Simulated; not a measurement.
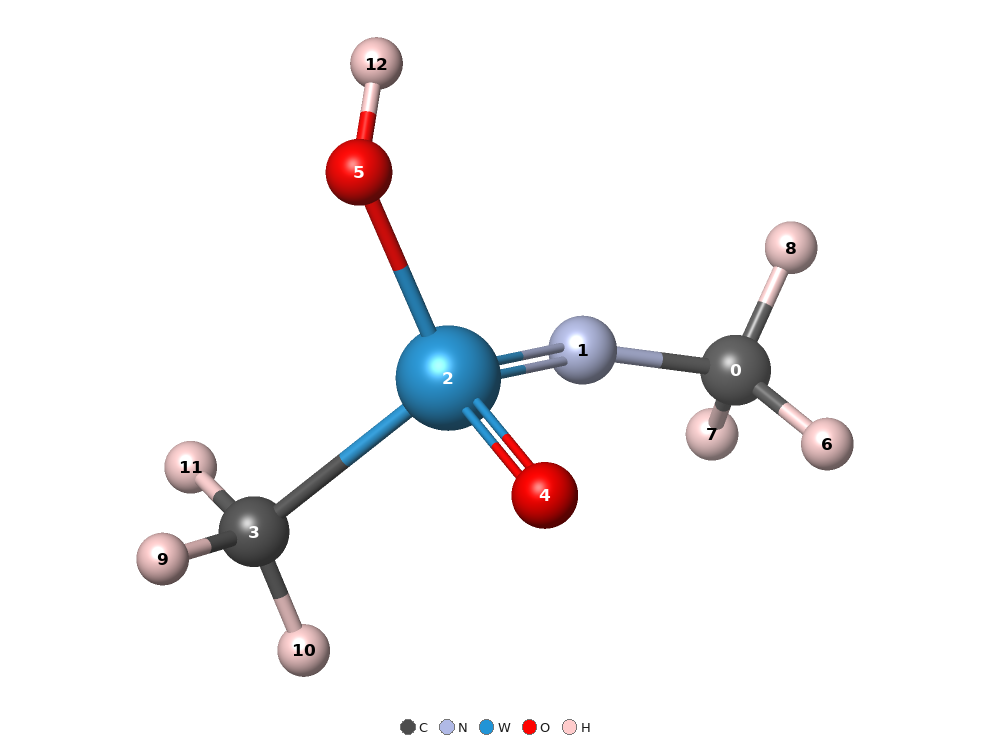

The picture shows the input geometry. Atoms are numbered from 0, in the order of the input.

Input:

```yaml
crystal:
  periodic: [false, false, false]
  atoms:
    - {symbol: C, position_ang: [-1.397695, -1.102081, 1.508212]}
    - {symbol: N, position_ang: [-0.436316, -0.308420, 0.829601]}
    - {symbol: W, position_ang: [0.079503, 0.897314, -0.325480]}
    - {symbol: C, position_ang: [1.178504, -0.225976, -1.749950]}
    - {symbol: O, position_ang: [-1.268340, 1.528634, -1.166665]}
    - {symbol: O, position_ang: [1.181956, 2.223556, 0.460487]}
    - {symbol: H, position_ang: [-2.415965, -0.896139, 1.160077]}
    - {symbol: H, position_ang: [-1.186734, -2.164156, 1.345016]}
    - {symbol: H, position_ang: [-1.354653, -0.920442, 2.587144]}
    - {symbol: H, position_ang: [1.539177, 0.439908, -2.540378]}
    - {symbol: H, position_ang: [0.557887, -0.999510, -2.206961]}
    - {symbol: H, position_ang: [2.032416, -0.710914, -1.268965]}
    - {symbol: H, position_ang: [1.490239, 2.238206, 1.367872]}
basis:
  gaussian: {orbitals: def2-SVP}
hamiltonian: {xc: {name: r2SCAN}}
md: {timestep: 0.5 fs, n_steps: 30, ensemble: nvt_nose_hoover, temperature: 1500, initial_velocities: maxwell_boltzmann, seed: 376}
```

Command:

```sh
dft run in.yaml --threads 4 --pin off --events-out ev --progress --plain --max-ram 11315MiB
```

What the program printed (its end):

```
mean field -9591.31052035 eV, -352.4741603992 hartree, gradient 8.4e-6 eV, S^2 0.000000; 0 other end points of the search recorded, 0 dependent functions left out
the calculation of the forces begins
reference -9591.31054351 eV, -352.4741612502 hartree; 28, 28 occupied and 109, 109 virtual orbitals, 1487 factors
1487 factors; their error is unknown
mean field -9591.31052035 eV, -352.4741603992 hartree, gradient 2.1e-5 eV, S^2 0.000000; 1 other end points of the search recorded, 0 dependent functions left out
the calculation of the forces begins
reference -9591.31054351 eV, -352.4741612502 hartree; 28, 28 occupied and 109, 109 virtual orbitals, 1487 factors
md step    30: t =    15.00 fs  T =   783.3 K  F+E_penalty+E_count = -9591.31052035 eV  E_kin = 1.113711 eV  conserved = -9590.20556788 eV  (37 SCF iters)
Total energy: -9591.31054351 eV, -352.4741612502 hartree
Atom 0 at    -1.340674    -1.199495     1.606254 Å, force     2.785976    -2.426252    -3.139951 eV/Å
Atom 1 at    -0.432019    -0.320558     0.827805 Å, force    -1.135251    -1.136419     0.910288 eV/Å
Atom 2 at     0.044735     0.918394    -0.332087 Å, force     1.978912     0.294720    -0.707683 eV/Å
Atom 3 at     1.332189    -0.259996    -1.664159 Å, force     0.146402    -0.153516     0.602705 eV/Å
Atom 4 at    -1.256119     1.580187    -1.255358 Å, force     0.006284    -0.194738     0.031994 eV/Å
Atom 5 at     1.351678     2.144326     0.470910 Å, force    -0.886012    -2.451318     1.171648 eV/Å
Atom 6 at    -2.323936    -1.251786     1.193522 Å, force    -1.372971     0.716217     0.047192 eV/Å
Atom 7 at    -1.049779    -2.373082     1.486168 Å, force     0.033062     2.482632     0.184028 eV/Å
Atom 8 at    -1.184776    -0.979914     2.615758 Å, force    -0.409846     0.499642     2.125931 eV/Å
Atom 9 at     1.590179     0.311402    -2.578461 Å, force    -0.207566    -0.113519     0.127122 eV/Å
Atom 10 at     0.641941    -1.086075    -1.896784 Å, force     0.101537    -0.151990    -0.467763 eV/Å
Atom 11 at     2.297555    -0.753824    -1.282319 Å, force    -1.274750     0.814269    -0.020005 eV/Å
Atom 12 at     1.574038     1.449785     1.187584 Å, force     0.234223     1.820270    -0.865508 eV/Å
Dipole moment:     0.181858    -0.583210     0.448340 e Å
```

The calculation finished and met its thresholds.

Cost: the run behind this (13 atoms in its input) needed 1.9 min (wall time) on 4 threads of Arm Neoverse V1. The host was shared, so the time is rough. The program was a development build.
